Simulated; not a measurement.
# Scatterers in a linear C chain, part 2 of 5

Wanted: T(E), conductance and thermopower of the chain with each of a few defects.

DFT PBE, plane waves, PAW; relaxation of a chain's period (the session's first sound run).

So far. Step 2 (Relaxing the period): The cell's length comes to 1.283 Å with no moment.

**3. Bands of the perfect wire**

This step: DFT PBE, plane waves, PAW; channels and complex bands of a perfect chain.

At the relaxed period the Bloch states of the perfect chain are found at each energy: those that move forward count the open channels, and those that decay describe how a disturbance dies away inside the wire itself. An energy step of 0.035 eV is under the 0.039 eV that the program asks for its thermal average at 300 K.

Contents of input.yaml:

```yaml
crystal:
  lattice:
    - [7.5, 0.0, 0.0]
    - [0.0, 7.5, 0.0]
    - [0.0, 0.0, 1.2825155507]
  atoms:
    - { symbol: C, position: [0.5, 0.5, 0.0] }
kpoints:
  mp_grid: { grid: [1, 1, 63] }
scf:
  occupations: { method: fermi_dirac, width: 0.05 }
hamiltonian:
  xc: pbe
output:
  transmission:
    e_range: [-2, 2]
    de: 0.035
    kmesh: [1, 1]
    reduced_basis: true
    leads: [[0, 0]]
```

The run is started by

```bash
> dft run input.yaml --threads 4 --pin off --max-ram 8192MiB --backend cpu --events-out ev --progress --plain --runs-dir out
```

Numbers of over 12 decimals in the logs are rounded to 6 here.

Log:

```text
[...]
Crystal: 1 atoms, lattice volume = 72.141 Å³
Basis set: ecut = 420 eV, 1405 PW (Γ)
Bands: 6, of which v1, the nominal top of the filled ones, is band 2 counted from 1 (1 counted from 0)
Symmetry: 16 space group operations
[...]
k-points: 32 of 63
[...]
SCF iter   1: F=—  HF=-249.958402 eV  |F-HF|=—  |Δ(HF+E_count)|=         —  Δρ=3.15e-3  dr2=2.75e-3  ethr=1.77e-3  ⟨swp⟩=5.6  Hψ=1640  notcnv=0
[...]
SCF iter   6: F=-249.959571 eV  HF=-249.959571 eV  |F-HF|=7.53e-12  |Δ(HF+E_count)|=   2.72e-9  Δρ=1.62e-7  dr2=2.01e-11  ethr=7.36e-12  ⟨swp⟩=2.9  Hψ=792  notcnv=0
SCF 1 converged in 6 iterations: F = -249.959571 eV  dr2 = 2.01e-11
[...]
transmission: 2 of 12 steps passed
transmission: 4 of 12 steps passed
[...]
transmission: 12 of 12 steps passed
SCF converged after 6 iterations
Free energy (F): -249.959571 eV
[...]
Internal energy: -249.956000 eV  (E = F + TS)
E sigma→0 (E₀):  -249.957786 eV
Entropy (-TS):   -0.003571 eV (-3.571 meV/atom)
Fermi energy:    -3.691265 eV
[...]
--- Band table (eV; the first three rows and the last of 32) ---
[...]
--- Transmission ---
  basis      : 497 plane waves across, 2 finite elements along
  points     : 1, standing for a mesh of 1 x 1
  filling    : by the input's occupations and mesh, since the crystals that have channels conduct as metals do. If one of these is a semiconductor, that mesh has misplaced its level
  energies   : 115 from -2.000000 to 1.990000 eV about the Fermi level, 0.035000 eV apart; the leads are filled to 0.000000 eV, and channels, transmission and decay are at -0.005000 eV
  crystal 0  : C1, at the sites [0, 0], period 1.2825 Å: whole cells are its period
    offset         : up to 0.0000 Å between an atom of the period and one for which it stands
    filled         : 112.3 meV over the level at which it is neutral
    channels       : 2.000000e0 a spin
    conductance    : 2.7549e14 S/m² at 300 K; may be off by some 0.0 % by where its bands' edges are placed, 0.0 % from the distance to neutral
```

It took 4.2 s on 4 threads of Arm Neoverse V1, shared host; peak memory 0.34 GiB; 13 s of CPU time.

Reading the cycles: dr2 is the Hartree energy of the density residual (eV), the measure of convergence; HF is the Harris–Foulkes estimate of the energy, which meets the free energy F at convergence.

Numbers from this step:

```
energy at zero smearing                                  : -249.9578 eV
channels at the energy nearest the Fermi level, one spin : 2
conductance of the lead as this run defines it           : 2.000 G₀
band gap                                                 : 0 eV
```

The open channels of the lead, one spin stays at 2 for energy from -2 to 1.99 eV.

The slowest values at each energy, most degenerate partners merged, listed up to 1.5 1/Å. Im kz of the slowest decaying states against energy, zero at the Fermi level:

```tsv
energy (eV)	decay 1 (Å⁻¹)	decay 2 (Å⁻¹)	decay 3 (Å⁻¹)	decay 4 (Å⁻¹)
-2.0000	0.866	1.27	1.47	-
-1.7550	0.868	1.24	1.44	1.49
-1.5100	0.869	1.22	1.42	1.47
-1.2650	0.870	1.19	1.40	1.45
-0.9850	0.870	1.16	1.37	1.42
-0.7400	0.869	1.13	1.35	1.40
-0.4950	0.867	1.10	1.32	1.38
-0.2500	0.865	1.07	1.30	1.35
-0.0050	0.863	1.04	1.27	1.33
0.2400	0.860	1.00	1.25	1.30
0.4850	0.856	0.970	1.22	1.28
0.7650	0.851	0.930	1.19	1.25
1.0100	0.846	0.894	1.17	1.22
1.2550	0.840	0.856	1.14	1.20
1.5000	0.817	0.833	1.11	1.17
1.7450	0.775	0.826	1.08	1.14
```

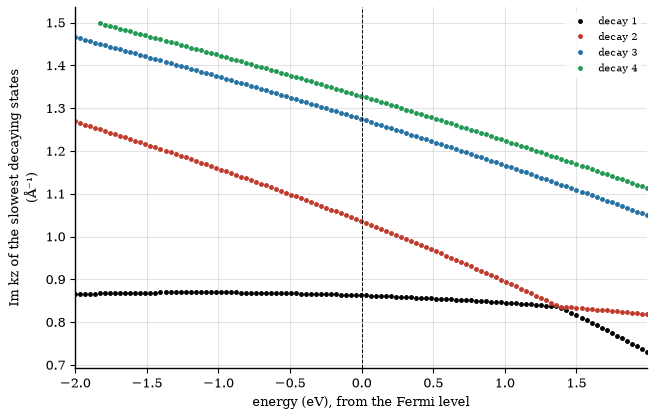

Im kz of the slowest decaying states, plotted against energy.

By hand: the program gives 2.7549 × 10^14 S/m² over the cell's cross-section of 56.25 Å² = 5.625 × 10^-19 m², so one cell conducts 1.550 × 10^-4 S. Divided by G0 = 2e²/h = 7.748 × 10^-5 S this is 2.00 G0, a resistance of 6.45 kΩ.

At the computed energy nearest the Fermi level there are 2 channels a spin, and the thermal average gives 2.00 G₀.

**4. Relaxation of the scattering region, 17 atoms, spin none, defect C set into the chain**

This step: DFT PBE, plane waves, PAW; relaxation of a junction in a chain, ends held.

System of this step: linear C chain, C set into the chain. The cell holds 17 atoms: 17 C. Its edges and angles: a = 7.500 Å, b = 7.500 Å, c = 21.995 Å, α = 90.0°, β = 90.0°, γ = 90.0°. Regions: held atoms, 7 atoms (7 C); free atoms, 10 atoms (10 C). Vacuum lies along a and b. The structure's axis is c.

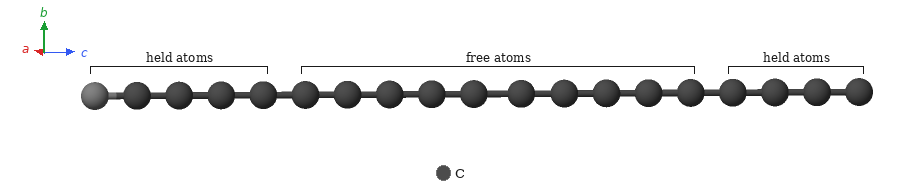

The cell of this step (carbon dark grey). Some periodic images of atoms are drawn too.

10 atoms at the defect are free to relax, while 7 stay where the perfect chain has them, so that the ends still repeat as a lead.

Contents of input.yaml:

```yaml
crystal:
  lattice:
    - [7.5, 0.0, 0.0]
    - [0.0, 7.5, 0.0]
    - [0.0, 0.0, 21.9946488107]
  atoms:
    - { symbol: C, position: [0.5, 0.5, 0.0] }
    - { symbol: C, position: [0.5, 0.5, 0.058310345] }
    - { symbol: C, position: [0.5, 0.5, 0.116620689] }
    - { symbol: C, position: [0.5, 0.5, 0.174931034] }
    - { symbol: C, position: [0.5, 0.5, 0.233241378] }
    - { symbol: C, position: [0.5, 0.5, 0.291551723] }
    - { symbol: C, position: [0.5, 0.5, 0.349862067] }
    - { symbol: C, position: [0.5, 0.5, 0.408172412] }
    - { symbol: C, position: [0.5, 0.5, 0.466482756] }
    - { symbol: C, position: [0.5, 0.5, 0.591827588] }
    - { symbol: C, position: [0.5, 0.5, 0.650137933] }
    - { symbol: C, position: [0.5, 0.5, 0.708448277] }
    - { symbol: C, position: [0.5, 0.5, 0.766758622] }
    - { symbol: C, position: [0.5, 0.5, 0.825068966] }
    - { symbol: C, position: [0.5, 0.5, 0.883379311] }
    - { symbol: C, position: [0.5, 0.5, 0.941689655] }
    - { symbol: C, position: [0.5, 0.5, 0.532135089] }
kpoints:
  mp_grid: { grid: [1, 1, 3] }
scf:
  occupations: { method: fermi_dirac, width: 0.05 }
hamiltonian:
  xc: pbe
relax:
  constraints: [{ sites: [0, 1, 2, 3, 13, 14, 15] }]
  f_tol: 0.03
  max_steps: 40
```

Log:

```text
[...]
Crystal: 17 atoms, lattice volume = 1237.199 Å³
Basis set: ecut = 420 eV, 24209 PW (Γ), exchange–correlation on 108×108×300 points (8 copies of the dense FFT grid, shifted against one another)
Bands: 51, of which v1, the nominal top of the filled ones, is band 34 counted from 1 (33 counted from 0)
Symmetry: 8 space group operations
[...]
k-points: 2 of 3 (time reversal used)
[...]
SCF iter   1: F=—  HF=-4248.582002 eV  |F-HF|=—  |Δ(HF+E_count)|=         —  Δρ=2.96e-3  dr2=4.79e-2  ethr=1.77e-3  ⟨swp⟩=9.5  Hψ=533  notcnv=0  defer=20
[...]
SCF iter   6: F=-4248.600272 eV  HF=-4248.600277 eV  |F-HF|=5.29e-6  |Δ(HF+E_count)|=   7.54e-8  Δρ=1.23e-5  dr2=8.81e-6  ethr=3.31e-8  ⟨swp⟩=4.0  Hψ=302  notcnv=0
SCF 1 converged in 6 iterations: F = -4248.600272 eV  dr2 = 8.81e-6
[...]
relax step   1: F+E_penalty+E_count = -4248.60027175 eV  Δ(F+E_penalty+E_count) = +0.000e0 eV  max|allowed force component| = 5.730e0 eV/Å  Δτ_max = 0.0000 Å  (6 SCF iters, dr2 threshold 2.25e-5 eV, accepted)
[...]
SCF iter   6: F=-4249.112387 eV  HF=-4249.112416 eV  |F-HF|=2.83e-5  |Δ(HF+E_count)|=   7.54e-6  Δρ=3.74e-5  dr2=4.63e-5  ethr=1.47e-7  ⟨swp⟩=2.5  Hψ=383  notcnv=0
SCF 2 converged in 6 iterations: F = -4249.112387 eV  dr2 = 4.63e-5
[...]
relax step   2: F+E_penalty+E_count = -4249.11238739 eV  Δ(F+E_penalty+E_count) = -5.121e-1 eV  max|allowed force component| = 2.477e0 eV/Å  Δτ_max = 0.0625 Å  (6 SCF iters, dr2 threshold 1.00e-4 eV, accepted)
SCF iter   1: F=—  HF=-4249.193758 eV  |F-HF|=—  |Δ(HF+E_count)|=         —  Δρ=2.49e-3  dr2=9.32e-2  ethr=8.83e-4  ⟨swp⟩=4.0  Hψ=234  notcnv=0  defer=14
[...]
SCF iter   6: F=-4249.165495 eV  HF=-4249.165503 eV  |F-HF|=7.52e-6  |Δ(HF+E_count)|=   7.76e-6  Δρ=1.62e-5  dr2=1.21e-5  ethr=1.47e-7  ⟨swp⟩=2.5  Hψ=289  notcnv=0
SCF 3 converged in 6 iterations: F = -4249.165495 eV  dr2 = 1.21e-5
relax step   3: F+E_penalty+E_count = -4249.16549542 eV  Δ(F+E_penalty+E_count) = -5.311e-2 eV  max|allowed force component| = 9.110e-2 eV/Å  Δτ_max = 0.0252 Å  (6 SCF iters, dr2 threshold 1.00e-4 eV, accepted)
SCF iter   1: F=—  HF=-4249.166005 eV  |F-HF|=—  |Δ(HF+E_count)|=         —  Δρ=1.29e-4  dr2=2.56e-4  ethr=2.75e-6  ⟨swp⟩=4.0  Hψ=215  notcnv=0  defer=18
[...]
SCF iter   6: F=-4249.165618 eV  HF=-4249.165618 eV  |F-HF|=1.15e-8  |Δ(HF+E_count)|=   7.01e-8  Δρ=8.16e-7  dr2=2.25e-8  ethr=1.47e-10  ⟨swp⟩=4.0  Hψ=302  notcnv=0
SCF 4 converged in 6 iterations: F = -4249.165618 eV  dr2 = 2.25e-8
[...]
relax step   4: F+E_penalty+E_count = -4249.16561774 eV  Δ(F+E_penalty+E_count) = -1.223e-4 eV  max|allowed force component| = 2.852e-3 eV/Å  Δτ_max = 0.0012 Å  (6 SCF iters, accepted)
NSCF: frozen V_eff on 2 k-points
the band table was solved once a step of the walk had ended and its energy, with any forces and stress, was formed, with the checks that follow a solve (841 applications of the Hamiltonian). They found nothing against the state; the energy, forces and stress were not computed again (output.eigenvalues in the input reference)
SCF converged after 6 iterations
Free energy (F): -4249.165618 eV
[...]
Internal energy: -4249.090639 eV  (E = F + TS)
E sigma→0 (E₀):  -4249.128128 eV
Entropy (-TS):   -0.074979 eV (-4.411 meV/atom)
Fermi energy:    -3.701379 eV
[...]
--- Forces (eV/Å), atoms counted from 1 ---
  atom   1  C      0.00000000     0.00000000    -0.00006039
  atom   2  C      0.00000000     0.00000000    -0.05770673
  atom   3  C     -0.00000000     0.00000000     0.15369223
  atom   4  C      0.00000000     0.00000000     1.13882293
  atom   5  C      0.00000000     0.00000000     0.00167994
  atom   6  C     -0.00000000     0.00000000    -0.00235350
  atom   7  C     -0.00000000     0.00000000    -0.00249670
  atom   8  C     -0.00000000     0.00000000     0.00098176
  atom   9  C     -0.00000000     0.00000000    -0.00098157
  atom  10  C      0.00000000     0.00000000    -0.00119729
  atom  11  C      0.00000000     0.00000000     0.00087610
  atom  12  C     -0.00000000     0.00000000     0.00285241
  atom  13  C     -0.00000000     0.00000000     0.00034584
  atom  14  C      0.00000000     0.00000000    -1.13992313
  atom  15  C      0.00000000     0.00000000    -0.15407116
  atom  16  C     -0.00000000     0.00000000     0.05790151
  atom  17  C      0.00000000     0.00000000     0.00163481
  max |Σ_I F_I| component: 2.94e-6 eV/Å
--- Band table (eV) ---
  k-point 0: bands = [... 30 lower, -6.4361, -4.4429, -4.4429, -4.4217, -4.4217, -1.9258, -1.9258, -1.8985, ... 13 higher]
  k-point 1: bands = [... 30 lower, -5.8303, -5.1608, -5.1608, -3.6464, -3.6464, -2.8051, -2.8051, -0.9712, ... 13 higher]
--- Relaxed structure (4 steps of the walk, 4 accepted, 0 SCFs on fresh bases) ---
  F+E_penalty+E_count = -4249.16561774 eV   max|allowed force component| = 2.852e-3 eV/Å
  atoms:
    - { symbol: C, position: [0.5, 0.5, 0.0] }
    - { symbol: C, position: [0.5, 0.5, 0.058310] }
    - { symbol: C, position: [0.5, 0.5, 0.116621] }
    - { symbol: C, position: [0.5, 0.5, 0.174931034] }
    - { symbol: C, position: [0.5, 0.5, 0.234109] }
    - { symbol: C, position: [0.5, 0.5, 0.293148] }
    - { symbol: C, position: [0.5, 0.5, 0.352291] }
    - { symbol: C, position: [0.5, 0.5, 0.411340] }
    - { symbol: C, position: [0.5, 0.5, 0.470474] }
    - { symbol: C, position: [0.5, 0.5, 0.588660] }
    - { symbol: C, position: [0.5, 0.5, 0.647710] }
    - { symbol: C, position: [0.5, 0.5, 0.706852] }
    - { symbol: C, position: [0.5, 0.5, 0.765890] }
    - { symbol: C, position: [0.5, 0.5, 0.825068966] }
    - { symbol: C, position: [0.5, 0.5, 0.883379311] }
    - { symbol: C, position: [0.5, 0.5, 0.941690] }
    - { symbol: C, position: [0.5, 0.5, 0.529526] }
```

Elapsed: 12 s, on 4 threads; peak memory 1 GiB; 46 s of CPU time.

The steps of the relaxation:

```tsv
step	energy less that of the first step (eV)	largest force component (eV/Å)
1	0.0000	5.7301
2	-0.5121	2.4766
3	-0.5652	0.0911
4	-0.5653	0.0029
```

The run keeps the 8 symmetry operations that it works with, so distortions that break them were not tested.

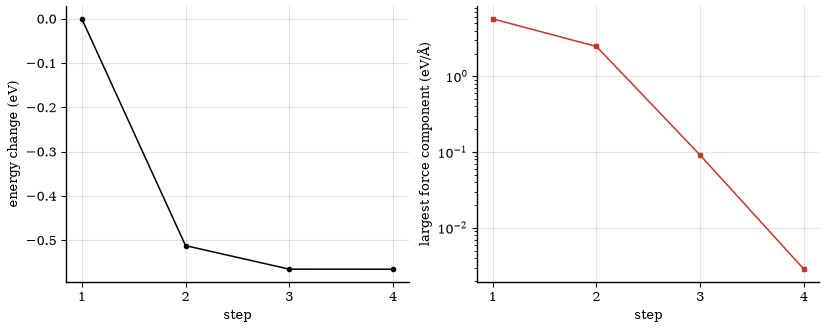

Energy and largest force along the relaxation.

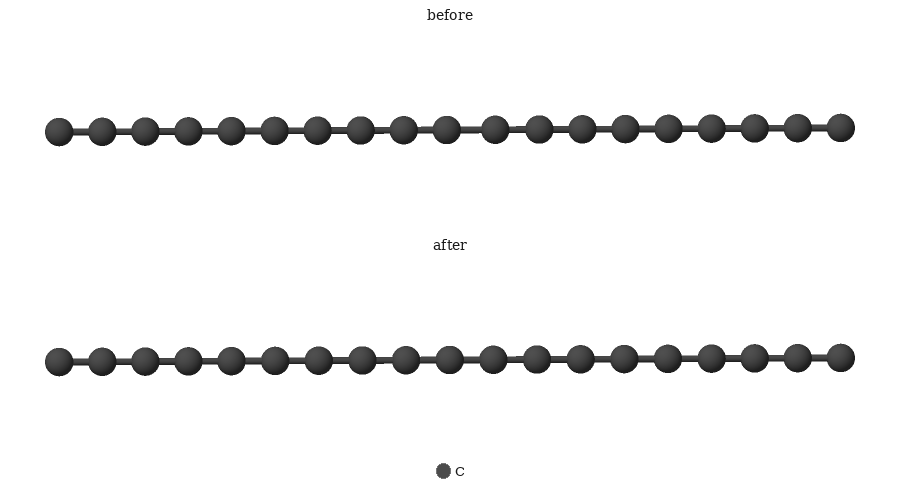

The structure before and after the relaxation, drawn at the same scale.

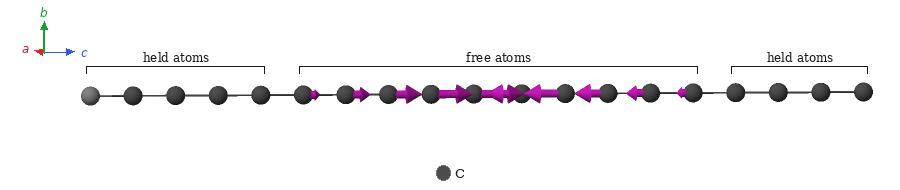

Displacements in the relaxation, exaggerated; the longest in the cell stands for 0.09 Å. Some periodic images of atoms are drawn too.

The atoms that moved most (Å):

```tsv
atom	dx	dy	dz	length
C9	0.000	0.000	0.088	0.088
C10	0.000	0.000	-0.070	0.070
C8	0.000	0.000	0.070	0.070
C17	0.000	0.000	-0.057	0.057
C7	0.000	0.000	0.053	0.053
C11	0.000	0.000	-0.053	0.053
C12	0.000	0.000	-0.035	0.035
C6	0.000	0.000	0.035	0.035
```

This step gave:

* energy at zero smearing: -4249.1281 eV

The largest force component on a free atom ends at 0.003 eV/Å, under the limit of 0.03. 

(Continued in part 3 of 5.)

[Logs are printed without paths, hosts, clocks, repeated set-up lines and the standing remarks that a program may print on its own settings, such as how far it seeks lower states.]

[Hosts, paths, dates, database ids (printed as entryN), source tags and the programs' standing remarks are cut or masked in the printed files.]
